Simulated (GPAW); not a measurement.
**STM contrast on 2H-VS2 monolayer**

What would a tunnelling microscope show on 2H-VS2 monolayer?

Calculated with GPAW 26.7.0; GPAW, PAW setups; layer in a repeated cell with vacuum, relaxation of atoms and in-plane cell, in the first sound run; inputs show where later runs differ.

## (1) The starting structure

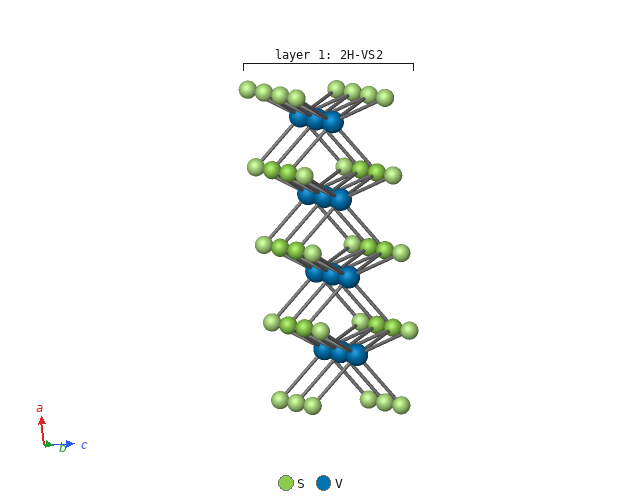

The starting structure, seen from the side, with the c axis across the page (sulfur green, vanadium blue). 3×2×1 cells are drawn. Some periodic images of atoms are drawn too.

The cell holds 3 atoms: 2 S and 1 V. Cell: a = 3.170 Å, b = 3.170 Å, c = 21.248 Å, α = 90.0°, β = 90.0°, γ = 120.0°. Vacuum lies along c.

## (2) Relaxation

The atoms are relaxed first, since the surface dipole, and with it the work function, follows the positions of the outer layers.

The input, run.py:

```python
import json
import numpy as np
from ase import Atoms
from ase.filters import FrechetCellFilter
from ase.optimize import BFGS
from gpaw import GPAW, PW

slab = Atoms(
    ['S', 'V', 'S'],
    positions=[
        [-0.00000, 1.83020, 9.00000],
        [0.00000, 0.00000, 10.62425],
        [-0.00000, 1.83020, 12.24849]],
    cell=[[3.17, 0.0, 0.0], [-1.585, 2.7453, 0.0], [0.0, 0.0, 21.2485]],
    pbc=[True, True, True],
    magmoms=[0.0, 1.0, 0.0])

slab.calc = GPAW(mode=PW(600), xc='PBE', kpts={'size': (12, 12, 1), 'gamma': True},
                 occupations={'name': 'fermi-dirac', 'width': 0.05}, nbands='160%',
                 convergence={'density': 1e-05}, maxiter=200,
                 symmetry={'tolerance': 1e-3}, txt='slab.txt')
result = {}
# The in-plane cell is free; stress needs a cell that repeats along all three vectors
path = []
opt = BFGS(FrechetCellFilter(slab, mask=[1, 1, 0, 0, 0, 1]), maxstep=0.2)
opt.attach(lambda: path.append((slab.get_potential_energy(), slab.positions.tolist(), slab.get_forces().tolist())))
result['relaxed'] = bool(opt.run(fmax=0.02, steps=45))
result['path'] = path
result['cell'] = slab.cell.tolist()
print('in-plane lattice', slab.cell.cellpar().round(4)[[0, 1, 5]])
energy = slab.get_potential_energy()
fermi = slab.calc.get_fermi_level()
v = slab.calc.get_electrostatic_potential().mean((0, 1)) - fermi
n = slab.calc.get_pseudo_density().mean((0, 1))
L = slab.cell[2, 2]
z = np.arange(len(v)) * L / len(v)
low, high = slab.positions[:, 2].min(), slab.positions[:, 2].max()
below, above = np.interp([low - 6.8, high + 6.8], z, v)
slopes = [np.interp(x, z, np.gradient(v, z)) for x in (low - 6.8, high + 6.8)]
eps = np.array([[slab.calc.get_eigenvalues(k, s) for k in range(len(slab.calc.get_ibz_k_points()))]
                for s in range(slab.calc.get_number_of_spins())]) - fermi
top, bottom = eps[eps < 0].max(), eps[eps > 0].min()
dipole = slab.get_dipole_moment()[2]
print(f'energy {energy:.4f} eV, Fermi level {fermi:.4f} eV, dipole {dipole:.5f} e A')
print(f'potential 6.8 A off the faces, from the Fermi level: lower {below:.4f} eV, upper {above:.4f} eV')
print(f'slope of the potential there: lower {slopes[0]:.5f}, upper {slopes[1]:.5f} eV/A')
print(f'nearest levels on the mesh: {top:.4f} and {bottom:.4f} eV')
print('magnetic moment', round(slab.get_magnetic_moment(), 3))
result.update(energy=energy, fermi=fermi, dipole=dipole, below=below, above=above, slopes=slopes, edges=[top, bottom],
              z=z.tolist(), v=v.tolist(), n=n.tolist(), positions=slab.positions.tolist(),
              forces=slab.get_forces(apply_constraint=False).tolist(), moments=slab.get_magnetic_moments().tolist())
json.dump(result, open('result.json', 'w'))
```

Run with:

```sh
> OMP_NUM_THREADS=1 OPENBLAS_NUM_THREADS=1 python run.py
```

Log:

```text
Step          Energy          fmax
BFGS:    0      -19.090231        1.748369
BFGS:    1      -19.172158        1.431636
BFGS:    2      -19.308593        0.359915
BFGS:    3      -19.315694        0.217897
BFGS:    4      -19.317428        0.186464
BFGS:    5      -19.323461        0.008119
in-plane lattice [  3.1856   3.1856 120.    ]
energy -19.3204 eV, Fermi level -2.5154 eV, dipole -0.00006 e A
potential 6.8 A off the faces, from the Fermi level: lower 5.9489 eV, upper 5.9492 eV
slope of the potential there: lower -0.00005, upper -0.00008 eV/A
nearest levels on the mesh: -0.0330 and 0.0145 eV
magnetic moment 0.955
```

Elapsed: 4.2 min, on 1 thread of AMD EPYC 9B45 (Zen 5), shared host; peak memory 0.54 GiB.

This step gave:

```yaml
dipole_along_the_normal: -5.88e-5 e·Å
levels_nearest_the_fermi_level_on_the_mesh: -0.03304, 0.01452 eV from the Fermi level
site_moments: -0.03551, 0.8677, -0.03551 μB
sum_of_the_site_moments: 0.7966 μB
```

Table of electrostatic potential energy of an electron (without an applied field's), less the Fermi level, planar mean by z:

```
z (Å)  electrostatic potential energy of an electron (without an applied field's), less the Fermi level, planar mean (eV)
    0                                                                                                                5.95
    2                                                                                                                5.95
    4                                                                                                                5.95
    6                                                                                                                5.95
    8                                                                                                                4.49
   10                                                                                                               -5.64
   12                                                                                                               -17.1
   14                                                                                                                5.81
   16                                                                                                                5.95
   18                                                                                                                5.95
   20                                                                                                                5.95
```

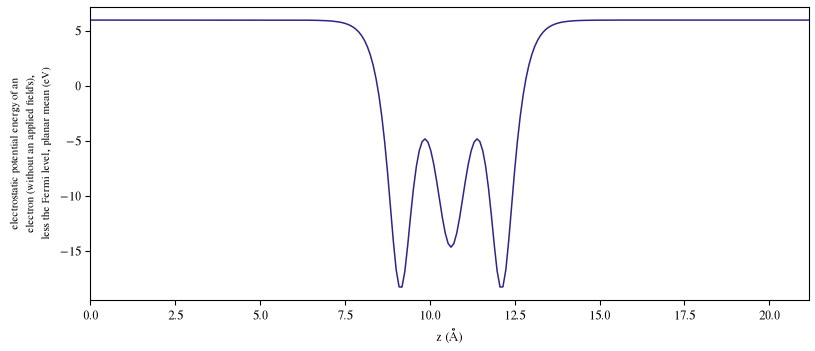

Electrostatic potential energy of an electron (without an applied field's), less the Fermi level, planar mean against z.

The pseudo valence density, planar mean by z:

```
z (Å)  pseudo valence density, planar mean (e/Å³)
    6                                      1.6e-4
    8                                      0.0807
   10                                       0.493
   12                                       0.430
   14                                     0.00763
   16                                      1.6e-5
```

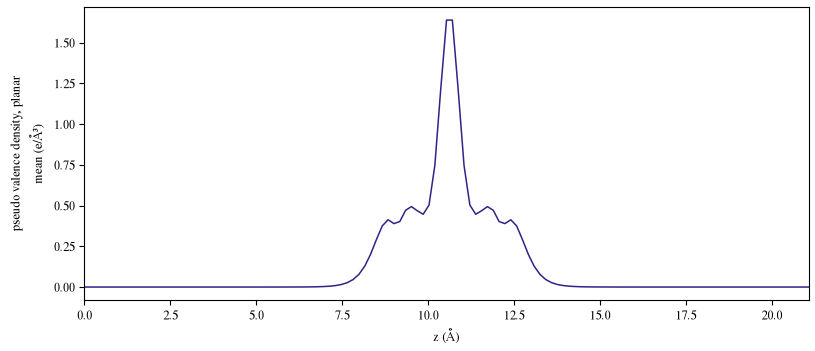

Pseudo valence density, planar mean, plotted against z.

Site moment by atom:

| atom | site moment (μB) |
| --- | --- |
| S1 | -0.036 |
| V2 | 0.868 |
| S3 | -0.036 |

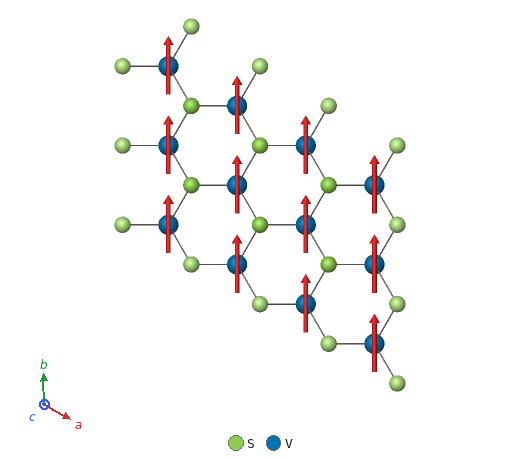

Site moment as arrows, the longest 0.868 μB. Up and down stand for the sign. Arrows give size and sign along the axis of quantisation, drawn up and down the page. 3×2×1 cells are drawn. Some periodic images of atoms are drawn too.

The relaxation lowered the energy of the cell by 0.232 eV (energies extrapolated to zero smearing; the optimiser's log prints free energies). The largest force left on a free atom is 0.0081 eV/Å.

## (3) The slab's potential

With the geometry fixed, the planar mean of the potential gives the vacuum level on each side.

This step: GPAW, PAW setups; slab in vacuum (GPAW 26.7.0).

The cell differs from the one that the last finished run ended in (c 21.248 → 20.990 Å).

The input, run.py:

```python
import json
import numpy as np
from ase import Atoms
from ase.dft.stm import STM
from gpaw import GPAW, PW

slab = Atoms(
    ['S', 'V', 'S'],
    positions=[
        [-0.00000, 1.83924, 9.00000],
        [-0.00000, 0.00000, 10.49481],
        [-0.00000, 1.83924, 11.98960]],
    cell=[[3.18565, -0.0, 0.0], [-1.59282, 2.75885, 0.0], [0.0, 0.0, 20.9896]],
    pbc=[True, True, False],
    magmoms=[0.0, 1.0, 0.0])

slab.calc = GPAW(mode=PW(400), xc='PBE', kpts={'size': (12, 12, 1), 'gamma': True},
                 occupations={'name': 'fermi-dirac', 'width': 0.05}, nbands='160%',
                 convergence={'density': 1e-05}, maxiter=200,
                 poissonsolver={'dipolelayer': 'xy'},
                 symmetry={'tolerance': 1e-3}, txt='slab.txt')
result = {}
energy = slab.get_potential_energy()
fermi = slab.calc.get_fermi_level()
v = slab.calc.get_electrostatic_potential().mean((0, 1)) - fermi
n = slab.calc.get_pseudo_density().mean((0, 1))
L = slab.cell[2, 2]
z = np.arange(len(v)) * L / len(v)
low, high = slab.positions[:, 2].min(), slab.positions[:, 2].max()
below, above = np.interp([low - 6.8, high + 6.8], z, v)
slopes = [np.interp(x, z, np.gradient(v, z)) for x in (low - 6.8, high + 6.8)]
eps = np.array([[slab.calc.get_eigenvalues(k, s) for k in range(len(slab.calc.get_ibz_k_points()))]
                for s in range(slab.calc.get_number_of_spins())]) - fermi
top, bottom = eps[eps < 0].max(), eps[eps > 0].min()
dipole = slab.get_dipole_moment()[2]
print(f'energy {energy:.4f} eV, Fermi level {fermi:.4f} eV, dipole {dipole:.5f} e A')
print(f'potential 6.8 A off the faces, from the Fermi level: lower {below:.4f} eV, upper {above:.4f} eV')
print(f'slope of the potential there: lower {slopes[0]:.5f}, upper {slopes[1]:.5f} eV/A')
print(f'nearest levels on the mesh: {top:.4f} and {bottom:.4f} eV')
print('magnetic moment', round(slab.get_magnetic_moment(), 3))
result.update(energy=energy, fermi=fermi, dipole=dipole, below=below, above=above, slopes=slopes, edges=[top, bottom],
              z=z.tolist(), v=v.tolist(), n=n.tolist(), positions=slab.positions.tolist(),
              forces=slab.get_forces(apply_constraint=False).tolist(), moments=slab.get_magnetic_moments().tolist())

# Images need the states of the whole zone, up to time reversal
slab.calc = slab.calc.fixed_density(symmetry={'point_group': False}, txt='states.txt', nbands='220%',
                                    convergence={'bands': 'CBM+0.8'})
stm = STM(slab)
result['stm'] = []
for bias in [-0.5, 0.5]:
    height = high + 3.0
    current = stm.get_averaged_current(bias, height)
    x, y, h = stm.scan(bias, current)
    i, f = divmod(height / L * stm.ldos.shape[2], 1)
    I = abs((1 - f) * stm.ldos[:, :, int(i)] + f * stm.ldos[:, :, int(i) + 1])
    print(f'bias {bias} V: mean current at 3.0 A {current:.4e}, corrugation {np.ptp(h):.4f} A')
    result['stm'].append(dict(bias=bias, current=current, h=(h - high).tolist(), I=I.tolist()))
json.dump(result, open('result.json', 'w'))
```

Log:

```text
energy -19.2808 eV, Fermi level -2.4738 eV, dipole 0.00008 e A
potential 6.8 A off the faces, from the Fermi level: lower 5.9510 eV, upper 5.9500 eV
slope of the potential there: lower 0.00001, upper -0.00001 eV/A
nearest levels on the mesh: -0.0315 and 0.0161 eV
magnetic moment 0.954
bias -0.5 V: mean current at 3.0 A 1.3631e-05, corrugation 0.2402 A
bias 0.5 V: mean current at 3.0 A 6.1395e-06, corrugation 0.5498 A
```

Elapsed: 80 s, on 1 thread; peak memory 0.55 GiB.

This step gave:

| Item | Value |
| --- | --- |
| dipole along the normal | 7.51e-5 e·Å |
| levels nearest the Fermi level on the mesh | -0.03151, 0.01609 eV from the Fermi level |
| upper work function | 5.950 eV |
| lower work function | 5.951 eV |
| site moments | -0.03536, 0.8659, -0.03536 μB |
| corrugation -0.5 | 0.2402 Å |
| corrugation 0.5 | 0.5498 Å |
| sum of the site moments | 0.7952 μB |

Table of electrostatic potential energy of an electron (without an applied field's), less the Fermi level, planar mean by z:

```
z (Å)  electrostatic potential energy of an electron (without an applied field's), less the Fermi level, planar mean (eV)
    0                                                                                                                5.95
    2                                                                                                                5.95
    4                                                                                                                5.95
    6                                                                                                                5.95
    8                                                                                                                3.73
   10                                                                                                               -7.42
   12                                                                                                               -18.4
   14                                                                                                                5.86
   16                                                                                                                5.95
   18                                                                                                                5.95
   20                                                                                                                5.95
```

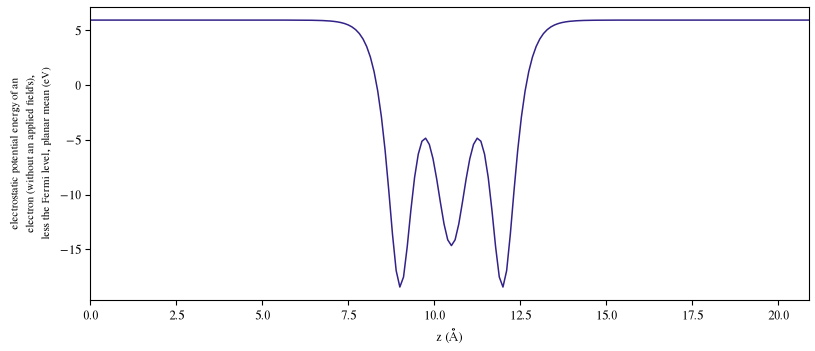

Electrostatic potential energy of an electron (without an applied field's), less the Fermi level, planar mean against z.

Pseudo valence density, planar mean against z:

| z (Å) | pseudo valence density, planar mean (e/Å³) |
| --- | --- |
| 4 | 0 |
| 6 | 2.3e-4 |
| 8 | 0.122 |
| 10 | 0.656 |
| 12 | 0.388 |
| 14 | 0.00515 |
| 16 | 1.1e-5 |

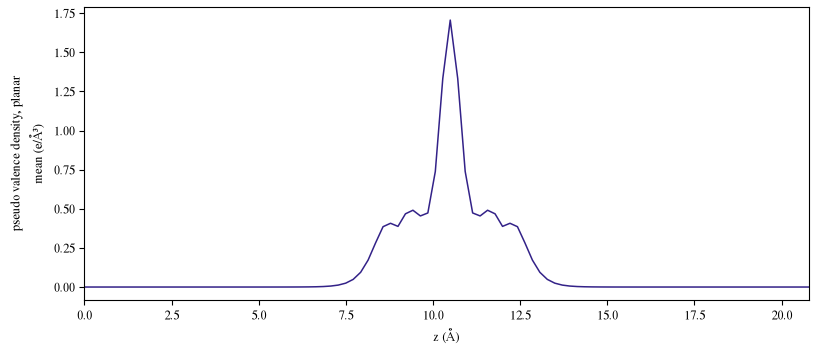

Pseudo valence density, planar mean against z.

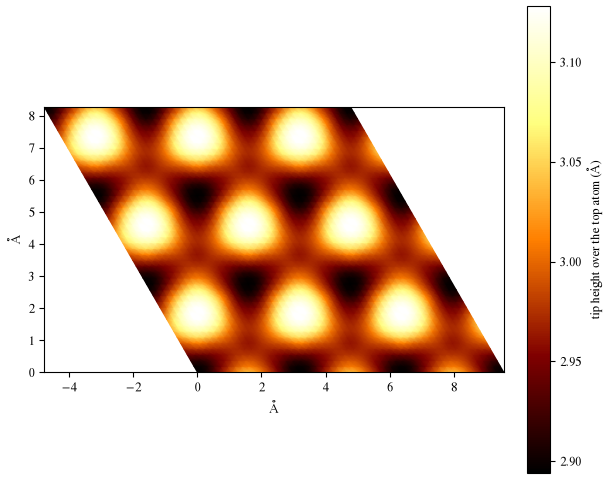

Tip height over the top atom over a1 and a2. Sample bias -0.5 V, constant current at the mean current 3.0 Å over the top atom. The cell is repeated, with its origin at the lower left corner.

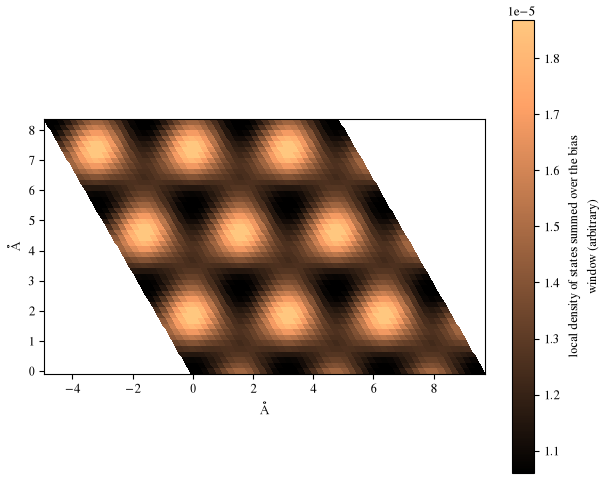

Local density of states summed over the bias window over a1 and a2. Sample bias -0.5 V, constant height 3.0 Å over the top atom. The cell is repeated, with its origin at the lower left corner.

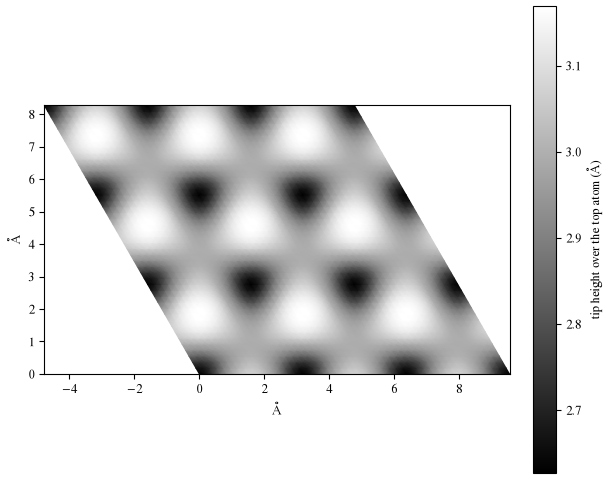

Tip height over the top atom over a1 and a2. Sample bias 0.5 V, constant current at the mean current 3.0 Å over the top atom. The cell is repeated, with its origin at the lower left corner.

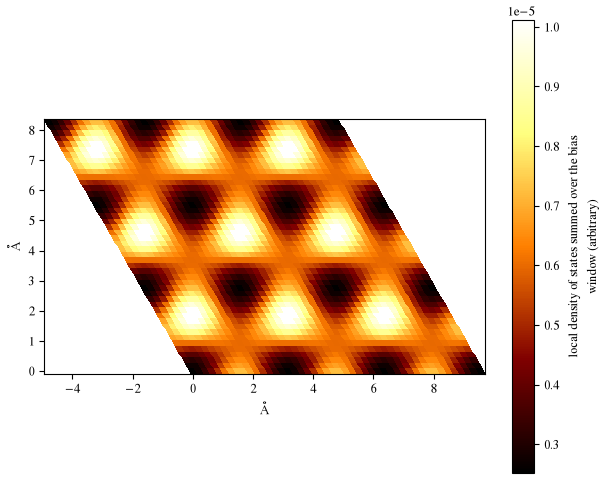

Local density of states summed over the bias window over a1 and a2. Sample bias 0.5 V, constant height 3.0 Å over the top atom. The cell is repeated, with its origin at the lower left corner.

The potential is flat to 9.0e-6 eV/Å where it is read, so the vacuum is wide enough.

## (4) Outcome

- work function, both faces: 5.95 eV
- dipole along the normal: 7.5e-5 e Å, near the numerical noise
- corrugation at -0.5 V: 0.240 Å
- corrugation at 0.5 V: 0.550 Å

In words: The corrugation at constant current is largest at 0.5 V, where the tip height varies by 0.55 Å over the cell. Negative sample bias images filled states, positive bias empty ones. The images are of Tersoff-Hamann type: an s-wave tip, no tip-sample forces, heights closer than in a microscope. One magnetic start was tried; another order may lie lower. The layer's cell and atoms come from the relaxation; spin-orbit coupling and temperature are left out.

[Logs are printed without paths, hosts, clocks, repeated set-up lines and the standing remarks that a program may print on its own settings, such as how far it seeks lower states.]

[Hosts, paths, dates, database ids (printed as entryN), source tags and the programs' standing remarks are cut or masked in the printed files.]
